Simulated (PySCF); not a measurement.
# C₅H₁₁O₂P: excited-state relaxation

Wanted: excited-state relaxation for C₅H₁₁O₂P (`C=C[P@@](=O)(O)C(C)C`).

Computed with PySCF 2.14.0 and routines of our own; the level stands in each step. Atoms count from 0.

## 1. The system as given

19 atoms, charge 0, multiplicity 1; geometry from: GFN2-xTB.

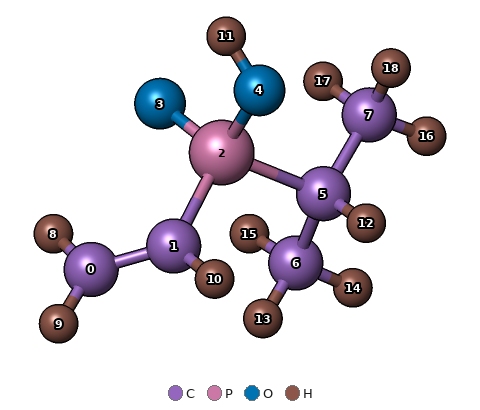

The starting geometry (carbon purple, phosphorus pink, oxygen blue, hydrogen brown).

## 2. Geometry optimisation at PBE0/def2-SV(P)

What the job is given:

```
{"job": {"xc": "PBE0", "basis": "def2-SV(P)", "grid": 1, "kind": "geom"}, "charge": 0, "multiplicity": 1}
C      2.885491     0.592968     0.025000
C      1.882418     0.057752     0.695346
P      0.520977    -0.734853    -0.213177
O      0.715655    -0.834894    -1.664126
O      0.419323    -2.200516     0.470999
C     -1.034646     0.091847     0.339832
C     -0.952672     1.547514    -0.091663
C     -2.199272    -0.636397    -0.311997
H      2.881215     0.567960    -1.053126
H      3.728218     1.065236     0.505081
H      1.834110     0.047749     1.774037
H      0.653011    -2.844351    -0.200693
H     -1.104008     0.019115     1.428227
H     -0.109099     2.044847     0.386014
H     -1.865588     2.081591     0.166680
H     -0.811082     1.598866    -1.169744
H     -3.140526    -0.133252    -0.096333
H     -2.053665    -0.661482    -1.390902
H     -2.259665    -1.660449     0.052305
```

Launch:

```console
$ OMP_NUM_THREADS=1 python excited_run.py task.json out
```

The driver reads the jobs from task.json and runs them one after another.

What it wrote:

```text
step   0  E = -688.05361989  max force = 0.037481
step   1  E = -688.05821096  max force = 0.004985
step   2  E = -688.05832876  max force = 0.001271
step   3  E = -688.05836164  max force = 0.001795
step   4  E = -688.05840615  max force = 0.000895
step   5  E = -688.05846593  max force = 0.001308
step   6  E = -688.05852396  max force = 0.001521
step   7  E = -688.05857072  max force = 0.001460
step   8  E = -688.05859316  max force = 0.000510
step   9  E = -688.05859670  max force = 0.000417
optimisation converged
```

Run time: 1.8 min. Hardware: 1 thread of Arm Neoverse V1, shared host; peak memory 0.62 GiB.

Step by step:

| step | energy from step 0 (eV) | largest force component (eV/Å) |
| --- | --- | --- |
| 0 | 0.0000 | 1.9274 |
| 1 | -0.1249 | 0.2563 |
| 2 | -0.1281 | 0.0654 |
| 3 | -0.1290 | 0.0923 |
| 4 | -0.1302 | 0.0460 |
| 5 | -0.1319 | 0.0673 |
| 6 | -0.1334 | 0.0782 |
| 7 | -0.1347 | 0.0751 |
| 8 | -0.1353 | 0.0262 |
| 9 | -0.1354 | 0.0214 |

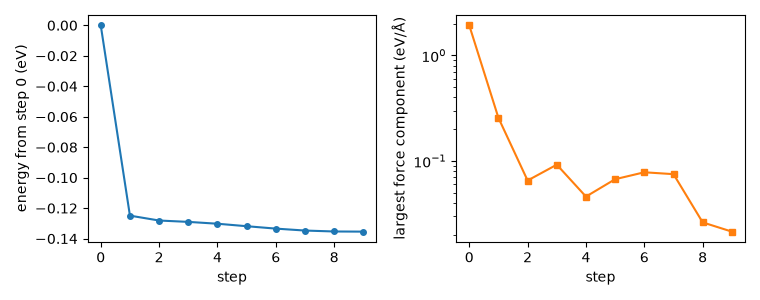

Energy and largest force along the relaxation.

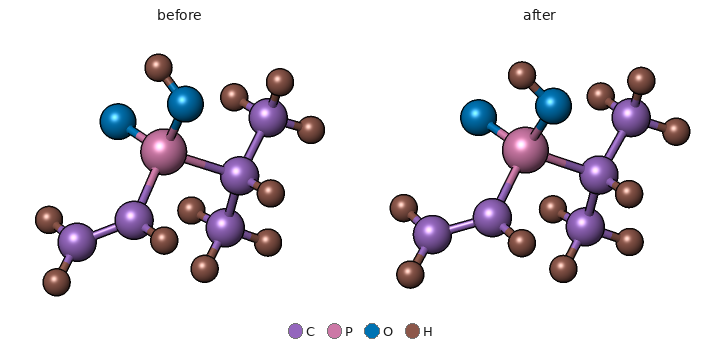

The geometry before (left) and after (right).

Distances of close pairs at the start and the end, largest changes first:

| bond | before (Å) | after (Å) | change (Å) |
| --- | --- | --- | --- |
| P2–O3 | 1.467 | 1.493 | +0.025 |
| P2–C5 | 1.846 | 1.824 | -0.022 |
| C0–H8 | 1.078 | 1.098 | +0.019 |
| P2–O4 | 1.621 | 1.640 | +0.019 |
| C0–H9 | 1.079 | 1.097 | +0.018 |
| C1–H10 | 1.080 | 1.098 | +0.018 |
| C0–C1 | 1.320 | 1.336 | +0.016 |
| C6–H15 | 1.089 | 1.104 | +0.016 |

The final coordinates are the input of the step that follows.

| at the end point | value |
| --- | --- |
| point group (found at 0.08 Å tolerance) | C1 |
| rotational constants (GHz, main isotopes) | 2.365, 1.413, 1.153 |
| dipole moment (D) | 2.54 |

## 3. Excited-state relaxation: TDA PBE0/def2-SV(P)

What the job is given:

```
{"job": {"kind": "xopt", "state": "S1", "method": "TDA", "freq": false, "xc": "PBE0", "basis": "def2-SV(P)", "grid": 1}, "charge": 0, "multiplicity": 1}
C      2.653893     0.573416     0.195483
C      1.609081     0.151924     0.913860
P      0.216360    -0.647949     0.089687
O      0.427127    -0.801839    -1.379974
O      0.038168    -2.060807     0.902126
C     -1.309658     0.213468     0.596956
C     -1.251127     1.675573     0.158090
C     -2.519573    -0.518144     0.016456
H      2.656149     0.452142    -0.895466
H      3.529711     1.040275     0.663380
H      1.585672     0.255761     2.006534
H      0.543725    -2.766144     0.464844
H     -1.342331     0.156044     1.701467
H     -0.395157     2.211301     0.604112
H     -2.174073     2.201246     0.460174
H     -1.160149     1.747585    -0.939915
H     -3.453285    -0.019601     0.331565
H     -2.479989    -0.514381    -1.086541
H     -2.556600    -1.566830     0.353970
```

Method: TDA PBE0/def2-SV(P) excited-state geometry optimisation, gas phase.

What it wrote:

```text
final grid: 69864 points
cycle   1  E = -687.8358043353  dE =  1.049e+00  |g| = 1.045e+00  |ddm| = 4.349e+00
cycle   2  E = -687.2975984765  dE =  5.382e-01  |g| = 1.912e+00  |ddm| = 3.537e+00
cycle   3  E = -688.0344125161  dE = -7.368e-01  |g| = 3.308e-01  |ddm| = 2.758e+00
cycle   4  E = -688.0569049185  dE = -2.249e-02  |g| = 9.232e-02  |ddm| = 4.027e-01
cycle   5  E = -688.0583036888  dE = -1.399e-03  |g| = 3.396e-02  |ddm| = 9.804e-02
cycle   6  E = -688.0585888698  dE = -2.852e-04  |g| = 5.433e-03  |ddm| = 3.549e-02
cycle   7  E = -688.0585950953  dE = -6.226e-06  |g| = 2.498e-03  |ddm| = 8.273e-03
cycle   8  E = -688.0585966099  dE = -1.515e-06  |g| = 6.024e-04  |ddm| = 2.975e-03
cycle   9  E = -688.0585966937  dE = -8.383e-08  |g| = 1.650e-04  |ddm| = 7.048e-04
cycle  10  E = -688.0585967004  dE = -6.681e-09  |g| = 4.691e-05  |ddm| = 2.111e-04
cycle  11  E = -688.0585967009  dE = -5.184e-10  |g| = 1.423e-05  |ddm| = 6.600e-05
converged SCF energy = -688.0585967009

vertical S1 at the ground-state geometry: 5.5430 eV
step    E(state)/Eh    max force   excitation/eV  root
  0    -687.85332202   0.111501     5.5062      1
  1    -687.88536505   0.084722     4.3007      1
  2    -687.89644387   0.029842     3.3313      1
  3    -687.89947579   0.019626     2.8859      1
  4    -687.90204505   0.012314     2.7314      1
  5    -687.90509935   0.021270     2.5150      1
  6    -687.90641754   0.013355     2.5368      1
  7    -687.90742917   0.004655     2.6435      1
  8    -687.90770307   0.005280     2.5955      1
  9    -687.90790311   0.004611     2.5042      1
 10    -687.90803297   0.001863     2.4822      1
 11    -687.90807279   0.001188     2.4579      1
 12    -687.90809122   0.000607     2.4651      1
 13    -687.90809663   0.000388     2.4683      1
optimisation converged
vertical emission 2.4683 eV, adiabatic 4.0953 eV, Stokes shift 3.0747 eV, reorganisation 1.4477 (excited) and 1.6270 eV (ground)
```

Wall time 4.9 min (1 thread of Arm Neoverse V1, shared host); peak memory 0.91 GiB.

In short:

| quantity | value |
| --- | --- |
| vertical absorption, S1 | 5.54 eV |
| adiabatic energy, S1 | 4.10 eV |
| vertical emission, S1 | 2.47 eV |
| Stokes shift, S1 | 3.07 eV |
| geometry moved (RMSD), S1 | 0.316 Å |

Bonds of the start that changed most:

| bond | start (Å) | end (Å) |
| --- | --- | --- |
| C1–P2 | 1.805 | 1.691 |
| P2–O3 | 1.493 | 1.592 |
| C0–C1 | 1.336 | 1.425 |
| P2–O4 | 1.639 | 1.614 |
| P2–C5 | 1.824 | 1.842 |
| C0–H8 | 1.098 | 1.091 |

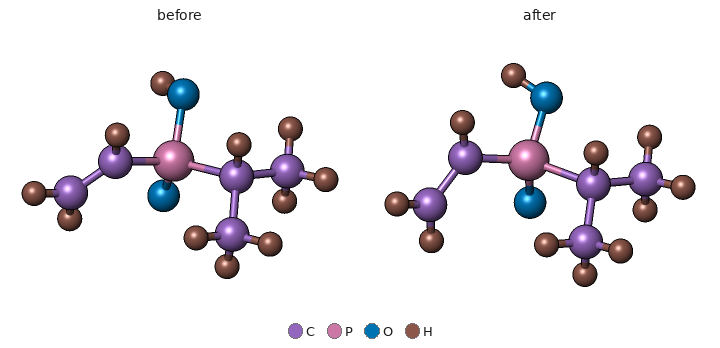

Before and after.

## 4. Excited-state relaxation: UKS PBE0/def2-SV(P)

The job, as its differences from that of step 3:

```diff
@@ -1,2 +1,2 @@
-{"job": {"kind": "xopt", "state": "S1", "method": "TDA", "freq": false, "xc": "PBE0", "basis": "def2-SV(P)", "grid": 1}, "charge": 0, "multiplicity": 1}
+{"job": {"kind": "xopt", "state": "T1", "method": "UKS", "freq": false, "xc": "PBE0", "basis": "def2-SV(P)", "grid": 1}, "charge": 0, "multiplicity": 1}
 C      2.653893     0.573416     0.195483
```

Method: UKS PBE0/def2-SV(P) excited-state geometry optimisation, gas phase.

What it wrote:

```text
final grid: 69864 points
cycle   1  E = -687.8358043353  dE =  1.049e+00  |g| = 1.045e+00  |ddm| = 4.349e+00
cycle   2  E = -687.2975984765  dE =  5.382e-01  |g| = 1.912e+00  |ddm| = 3.537e+00
cycle   3  E = -688.0344125161  dE = -7.368e-01  |g| = 3.308e-01  |ddm| = 2.758e+00
cycle   4  E = -688.0569049185  dE = -2.249e-02  |g| = 9.232e-02  |ddm| = 4.027e-01
cycle   5  E = -688.0583036888  dE = -1.399e-03  |g| = 3.396e-02  |ddm| = 9.804e-02
cycle   6  E = -688.0585888698  dE = -2.852e-04  |g| = 5.433e-03  |ddm| = 3.549e-02
cycle   7  E = -688.0585950953  dE = -6.226e-06  |g| = 2.498e-03  |ddm| = 8.273e-03
cycle   8  E = -688.0585966099  dE = -1.515e-06  |g| = 6.024e-04  |ddm| = 2.975e-03
cycle   9  E = -688.0585966937  dE = -8.383e-08  |g| = 1.650e-04  |ddm| = 7.048e-04
cycle  10  E = -688.0585967004  dE = -6.681e-09  |g| = 4.691e-05  |ddm| = 2.111e-04
cycle  11  E = -688.0585967009  dE = -5.184e-10  |g| = 1.423e-05  |ddm| = 6.600e-05
converged SCF energy = -688.0585967009

vertical T1 at the ground-state geometry: 4.1605 eV
step    E(state)/Eh    max force   <S^2>
  0    -687.89737769   0.176302    2.0079
  1    -687.92487157   0.098118    2.0079
  2    -687.93412966   0.028378    2.0081
  3    -687.93559381   0.011429    2.0081
  4    -687.93593978   0.011441    2.0081
  5    -687.93621570   0.001318    2.0081
  6    -687.93624867   0.000606    2.0081
  7    -687.93634847   0.002797    2.0082
  8    -687.93640846   0.003445    2.0082
  9    -687.93696329   0.022826    2.0079
 10    -687.93883018   0.020899    2.0078
 11    -687.95136887   0.014736    2.0061
 12    -687.94486634   0.034055    2.0060
 13    -687.95149352   0.015797    2.0061
 14    -687.95594474   0.006044    2.0061
 15    -687.95853444   0.009718    2.0057
 16    -687.96042180   0.009042    2.0055
 17    -687.96180480   0.007082    2.0054
 18    -687.96268736   0.001514    2.0054
 19    -687.96282923   0.001457    2.0054
 20    -687.96286436   0.001104    2.0054
 21    -687.96288966   0.001232    2.0054
 22    -687.96290325   0.001198    2.0054
 23    -687.96291650   0.000834    2.0054
 24    -687.96292519   0.000390    2.0054
optimisation converged
vertical emission -1.2772 eV, adiabatic 2.6034 eV, Stokes shift 5.4377 eV, reorganisation 1.5571 (excited) and 3.8806 eV (ground)
```

Wall time 6.2 min (1 thread of Arm Neoverse V1, shared host); peak memory 0.71 GiB.

Key values:

| quantity | value |
| --- | --- |
| vertical gap at the ground-state geometry, T1 | 4.16 eV |
| adiabatic energy, T1 | 2.60 eV |
| vertical gap at the relaxed geometry, T1 | -1.28 eV |
| difference of the two gaps, T1 | 5.44 eV |
| geometry moved (RMSD), T1 | 0.443 Å |

Bonds of the start that changed most:

| bond | start (Å) | end (Å) |
| --- | --- | --- |
| C0–C1 | 1.336 | 1.447 |
| C1–H10 | 1.098 | 1.103 |
| C1–P2 | 1.805 | 1.801 |
| P2–O4 | 1.639 | 1.644 |
| C0–H9 | 1.097 | 1.099 |
| P2–O3 | 1.493 | 1.491 |

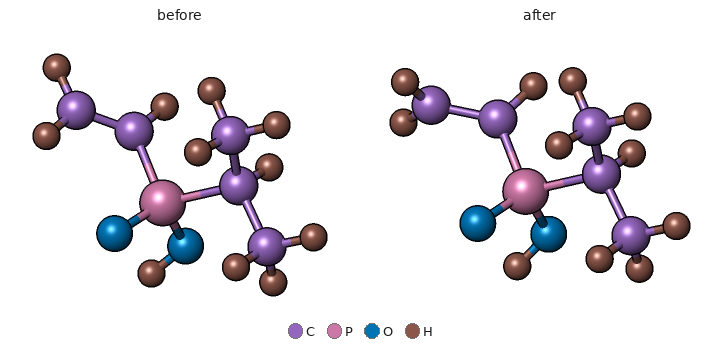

Before and after.

## 5. Summary of results

```
                                                                   quantity                 value
                                                                point group                    C1
                                       rotational constants (main isotopes)  2.36, 1.41, 1.15 GHz
                      vertical absorption, S1 (step 3, TDA PBE0/def2-SV(P))               5.54 eV
                         adiabatic energy, S1 (step 3, TDA PBE0/def2-SV(P))               4.10 eV
                        vertical emission, S1 (step 3, TDA PBE0/def2-SV(P))               2.47 eV
                             Stokes shift, S1 (step 3, TDA PBE0/def2-SV(P))               3.07 eV
vertical gap at the ground-state geometry, T1 (step 4, UKS PBE0/def2-SV(P))               4.16 eV
                         adiabatic energy, T1 (step 4, UKS PBE0/def2-SV(P))               2.60 eV
     vertical gap at the relaxed geometry, T1 (step 4, UKS PBE0/def2-SV(P))              -1.28 eV
               difference of the two gaps, T1 (step 4, UKS PBE0/def2-SV(P))               5.44 eV
```

Relaxing lowered the energy by 0.135 eV in 9 steps; the close pair that moved most is P2–O3, from 1.467 to 1.493 Å. No frequency check was run at this level, so the end point may be a saddle. In steps 3, 4 the harmonic model is doubtful. Where no frequencies were run, the relaxed excited state may be a saddle. In step 3 (excited-state relaxation), among the bonds C1–P2 changes most, from 1.805 to 1.691 Å. The atoms move far more than that, so angles or torsions carry the main change. In step 4 the gap at the relaxed geometry is under 0.8 eV (below zero), where a single closed-shell reference fails, so that gap and differences built on it are unreliable. In step 4 (excited-state relaxation), among the bonds C0–C1 changes most, from 1.336 to 1.447 Å. The atoms move far more than that, so angles or torsions carry the main change. ΔSCF (UKS) and response values aren't on one footing and may follow different states, so their differences aren't method errors alone, and singlets and triplets from the two don't rank.
